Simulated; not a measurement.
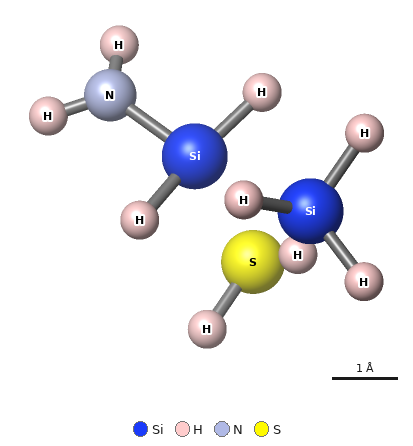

The starting structure (ball-and-stick view, seen at a tilt). Bond lengths as drawn: H–N 1.01 Å, H–S 1.33 Å, H–Si 1.46 to 1.47 Å and N–Si 1.72 Å.

Geometry relaxation of Si2NH9S (part 1 of 2)

System: Si2NH9S.
Method: RKS PBE/def2-SVP.

The input holds or restrains some coordinates. It belongs to a series of runs on one base structure; here: pulled along the bonds that form and break, towards end B.

### Input
```yaml
crystal:
  periodic: [false, false, false]
  atoms:
    - { symbol: Si, position_ang: [-0.3026, 0.2338, -0.5595] }
    - { symbol: Si, position_ang: [0.2616, -1.5219, 1.278] }
    - { symbol: H, position_ang: [1.0303, -0.1081, -1.0506] }
    - { symbol: H, position_ang: [-1.6089, 0.1559, 0.0798] }
    - { symbol: "N", position_ang: [-0.8734, 0.8557, -2.0609] }
    - { symbol: H, position_ang: [0.5505, 0.3167, 1.4642] }
    - { symbol: S, position_ang: [0.513, 2.0521, 0.9867] }
    - { symbol: H, position_ang: [1.105, -1.9689, 2.3918] }
    - { symbol: H, position_ang: [-1.1001, -1.9421, 1.6217] }
    - { symbol: H, position_ang: [0.6739, -2.4071, 0.1779] }
    - { symbol: H, position_ang: [-1.7712, 1.3036, -2.1593] }
    - { symbol: H, position_ang: [-0.2714, 1.0936, -2.8334] }
    - { symbol: H, position_ang: [1.7933, 1.9366, 0.6635] }
basis:
  gaussian: { orbitals: def2-SVP }
hamiltonian:
  xc: pbe
relax:
  f_tol: 0.15
  max_steps: 25
  restrain:
    - { distance: [0, 6], at: 2.16, k: 30.0 }
    - { distance: [5, 1], at: 1.42, k: 30.0 }
    - { distance: [0, 1], at: 3.52, k: 30.0 }
    - { distance: [5, 6], at: 2.66, k: 30.0 }
```

Run as:
```bash
dft run input.yaml --threads 2 --pin off --max-ram 3072MiB --backend cpu --events-out ev --progress --plain --runs-dir out
```

### The program's output
```
The last accepted step is kept in [file] (removed where the run ends without a failure and the disk answers)
Engine: dft, x86_64-unknown-linux-gnu
Functional definition: PBE
  parameter kappa = 0.804
  parameter beta = 0.06672455060314922
  exchange = pbe_x(kappa = kappa, mu = beta*pi^2/3)
  correlation = pbe_c(beta = beta)
1291 factors; their error is unknown
mean field evaluation 1: about -28192.6165 eV, gradient 6.2e1 eV
mean field evaluation 2: about -28147.7803 eV, gradient 1.2e2 eV
mean field evaluation 4: about -28200.6658 eV, gradient 7.5e0 eV
mean field evaluation 8: about -28200.8487 eV, gradient 1.3e-1 eV
mean field evaluation 16: about -28200.7570 eV, gradient 1.0e-3 eV
mean field -28200.75700267 eV, -1036.3587046886 hartree, gradient 4.0e-5 eV, S^2 0.000000; 0 other end points of the search recorded, 0 dependent functions left out
the calculation of the forces begins
reference -28200.75704238 eV, -1036.3587061478 hartree; 30, 30 occupied and 83, 83 virtual orbitals, 1291 factors
relax step   1: F+E_penalty+E_count = -28200.75700267 eV  Δ(F+E_penalty+E_count) = +0.000e0 eV  max|allowed force component| = 2.386e0 eV/Å  E_restraint = 28.70435970 eV  max|allowed force component, restraints' pulls added| = 3.895e1 eV/Å  Δτ_max = 0.0000 Å  (29 SCF iters, accepted)
  distance Si 0 - S 6 = 2.5223 Å
  distance H 5 - Si 1 = 1.8705 Å
  distance Si 0 - Si 1 = 2.6033 Å
  distance H 5 - S 6 = 1.8003 Å
these checks for a lower state are left out or cut short: starts, cluster_reference, orbital_swaps, neighbouring_geometries, increment
1291 factors; their error is unknown
mean field -28201.34545448 eV, -1036.3803298936 hartree, gradient 1.2e-5 eV, S^2 0.000000; 0 other end points of the search recorded, 0 dependent functions left out
[... from here on the field's lines of each further geometry are left out, up to the last ...]
relax step   2: F+E_penalty+E_count = -28201.34545448 eV  Δ(F+E_penalty+E_count) = -5.885e-1 eV  max|allowed force component| = 2.096e0 eV/Å  E_restraint = 14.23916390 eV  max|allowed force component, restraints' pulls added| = 2.659e1 eV/Å  Δτ_max = 0.1949 Å  (34 SCF iters, accepted)
relax step   3: F+E_penalty+E_count = -28201.80171460 eV  Δ(F+E_penalty+E_count) = -4.563e-1 eV  max|allowed force component| = 3.661e0 eV/Å  E_restraint = 4.69657187 eV  max|allowed force component, restraints' pulls added| = 1.309e1 eV/Å  Δτ_max = 0.1949 Å  (32 SCF iters, accepted)
relax step   4: F+E_penalty+E_count = -28202.28542945 eV  Δ(F+E_penalty+E_count) = -4.837e-1 eV  max|allowed force component| = 2.642e0 eV/Å  E_restraint = 0.39880867 eV  max|allowed force component, restraints' pulls added| = 2.150e0 eV/Å  Δτ_max = 0.1959 Å  (28 SCF iters, accepted)
relax step   5: F+E_penalty+E_count = -28202.85080122 eV  Δ(F+E_penalty+E_count) = -5.654e-1 eV  max|allowed force component| = 1.154e0 eV/Å  E_restraint = 0.05528762 eV  max|allowed force component, restraints' pulls added| = 8.372e-1 eV/Å  Δτ_max = 0.1946 Å  (28 SCF iters, accepted)
relax step   6: F+E_penalty+E_count = -28203.07370462 eV  Δ(F+E_penalty+E_count) = -2.229e-1 eV  max|allowed force component| = 1.054e0 eV/Å  E_restraint = 0.03258178 eV  max|allowed force component, restraints' pulls added| = 4.963e-1 eV/Å  Δτ_max = 0.1947 Å  (28 SCF iters, accepted)
relax step   7: F+E_penalty+E_count = -28203.10190809 eV  Δ(F+E_penalty+E_count) = -2.820e-2 eV  max|allowed force component| = 1.123e0 eV/Å  E_restraint = 0.02575715 eV  max|allowed force component, restraints' pulls added| = 6.012e-1 eV/Å  Δτ_max = 0.2000 Å  (26 SCF iters, accepted)
relax step   8: F+E_penalty+E_count = -28203.11167140 eV  Δ(F+E_penalty+E_count) = -9.763e-3 eV  max|allowed force component| = 1.145e0 eV/Å  E_restraint = 0.02320419 eV  max|allowed force component, restraints' pulls added| = 3.312e-1 eV/Å  Δτ_max = 0.1210 Å  (28 SCF iters, accepted)
relax step   9: F+E_penalty+E_count = -28203.12339145 eV  Δ(F+E_penalty+E_count) = -1.172e-2 eV  max|allowed force component| = 1.182e0 eV/Å  E_restraint = 0.02129027 eV  max|allowed force component, restraints' pulls added| = 9.352e-2 eV/Å  Δτ_max = 0.2000 Å  (27 SCF iters, accepted)
relax step  10: F+E_penalty+E_count = -28203.12451655 eV  Δ(F+E_penalty+E_count) = -1.125e-3 eV  max|allowed force component| = 1.173e0 eV/Å  E_restraint = 0.02071548 eV  max|allowed force component, restraints' pulls added| = 4.973e-1 eV/Å  Δτ_max = 0.1817 Å  (27 SCF iters, accepted)
the calculation of the forces begins
reference -28203.13459952 eV, -1036.4460797613 hartree; 30, 30 occupied and 83, 83 virtual orbitals, 1291 factors
relax step  11: F+E_penalty+E_count = -28203.13455769 eV  Δ(F+E_penalty+E_count) = -1.004e-2 eV  max|allowed force component| = 1.149e0 eV/Å  E_restraint = 0.01979987 eV  max|allowed force component, restraints' pulls added| = 4.923e-2 eV/Å  Δτ_max = 0.1490 Å  (28 SCF iters, accepted)
  distance Si 0 - S 6 = 2.1675 Å
  distance H 5 - Si 1 = 1.4536 Å
  distance Si 0 - Si 1 = 3.5284 Å
  distance H 5 - S 6 = 2.6681 Å
1291 factors; their error is unknown
mean field evaluation 96: about -28165.7705 eV, gradient 1.1e2 eV
```

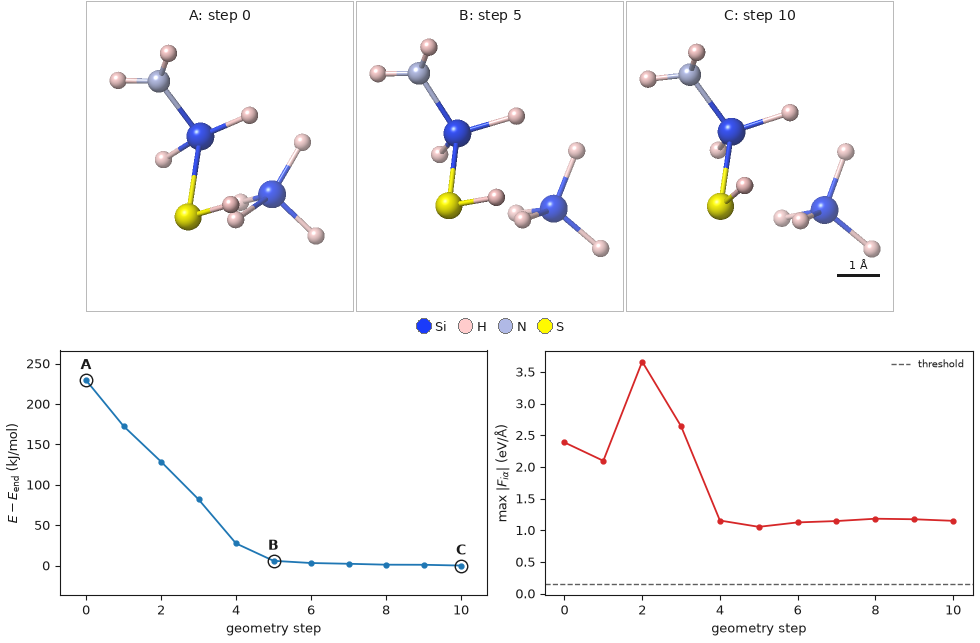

Frames of the restrained relaxation (ball-and-stick view, seen at a tilt) above the curves, on which the letters mark them (the first geometry is step 0 here and step 1 in the log).

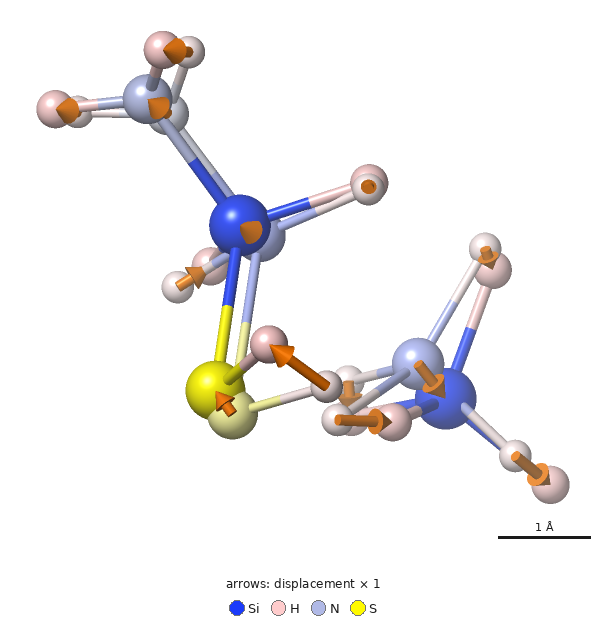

Start (faint) and end (solid) with the displacements as orange arrows, at true length (ball-and-stick view, seen at a tilt). The two geometries are laid on each other by the best rigid fit. The atom that moves furthest after the best rigid fit is H13 (0.84 Å). By element the largest moves are H 0.84 Å, Si 0.54 Å, N 0.37 Å, S 0.32 Å. Among the contacts that change: Si2–H6 1.870 → 1.454 Å, Si1–S7 2.522 → 2.167 Å, Si2–H8 1.467 → 1.506 Å, S7–H13 1.326 → 1.365 Å. New bonds form: Si2–H6 (1.87 → 1.45 Å). Among the angles that change: H3–Si1–H4 162.4° → 113.9°, H6–Si2–H10 128.5° → 110.5°, H3–Si1–S7 94.6° → 108.1°. Over 10 geometry steps the energy falls by 229.4 kJ/mol. Largest force component: 2.4 eV/Å at the start, 1.1 eV/Å at the end. (Atoms are counted from 1 in the order of the input.)

```
mean field -28203.13455769 eV, -1036.4460782238 hartree, gradient 1.1e-5 eV, S^2 0.000000; 1 other end points of the search recorded, 0 dependent functions left out
the calculation of the forces begins
reference -28203.13459952 eV, -1036.4460797613 hartree; 30, 30 occupied and 83, 83 virtual orbitals, 1291 factors
Total energy: -28203.13459952 eV, -1036.4460797613 hartree
Atom 0 at    -0.251046     0.606123    -0.769362 Å, force    -0.112681    -0.004690    -0.330224 eV/Å
Atom 1 at     0.359513    -1.800500     1.737573 Å, force    -0.203575    -1.148537     0.257110 eV/Å
Atom 2 at     0.949392    -0.234298    -1.085333 Å, force    -0.009602     0.001831    -0.048420 eV/Å
Atom 3 at    -1.355788    -0.145086    -0.090274 Å, force     0.021285    -0.018038     0.041248 eV/Å
Atom 4 at    -0.894220     1.139633    -2.296969 Å, force     0.032059     0.030601    -0.003639 eV/Å
Atom 5 at     0.731209    -0.397732     1.653817 Å, force     0.269048     0.735124     0.032263 eV/Å
Atom 6 at     0.325847     2.069303     0.722012 Å, force     0.055234     0.425510     0.055463 eV/Å
Atom 7 at     1.129461    -2.475483     2.842440 Å, force    -0.004391    -0.003041    -0.006333 eV/Å
Atom 8 at    -1.110715    -1.931996     2.025021 Å, force    -0.000732     0.003232     0.012143 eV/Å
Atom 9 at     0.664318    -2.503558     0.444719 Å, force    -0.000800    -0.018117    -0.006808 eV/Å
Atom 10 at    -1.766496     1.676867    -2.282680 Å, force    -0.013935    -0.000265    -0.006790 eV/Å
Atom 11 at    -0.249299     1.556421    -2.974568 Å, force     0.010513    -0.003260    -0.014397 eV/Å
Atom 12 at     1.467825     2.440207     0.073503 Å, force    -0.042424    -0.000350     0.018384 eV/Å
Dipole moment:     0.055234     0.279577    -0.420232 e Å
```

### Trajectory as extended XYZ (Å, eV, eV/Å), 11 frames, from step=1 to step=11
```
13
Properties=species:S:1:pos:R:3:forces:R:3 step=1 energy=-28200.75700
Si   -0.3026    0.2338   -0.5595    0.7675   2.3859  -0.0471
Si    0.2616   -1.5219    1.2780    0.1105   0.5486   0.6069
H     1.0303   -0.1081   -1.0506    0.7057  -0.4750  -0.1093
H    -1.6089    0.1559    0.0798   -0.6564  -0.3605   0.6347
N    -0.8734    0.8557   -2.0609   -0.1077  -0.3435   0.0641
H     0.5505    0.3167    1.4642   -0.3621  -0.8092  -0.6140
S     0.5130    2.0521    0.9867   -1.2645  -0.2541  -0.0101
H     1.1050   -1.9689    2.3918    0.5803  -0.1637   0.6674
H    -1.1001   -1.9421    1.6217   -0.7602  -0.2134   0.2759
H     0.6739   -2.4071    0.1779    0.2154  -0.4648  -0.6386
H    -1.7712    1.3036   -2.1593   -0.6862   0.2002  -0.0302
H    -0.2714    1.0936   -2.8334    0.5021   0.0873  -0.4774
H     1.7933    1.9366    0.6635    0.9557  -0.1377  -0.3222
```

Timing: the PBE/def2-SVP relaxation behind this (13 atoms in its input) took 9.2 s (wall time) on 2 threads of AMD EPYC 9R45 (Zen 5), with a peak memory of 0.16 GiB. The host was shared, so the time is rough. The program was a development build.
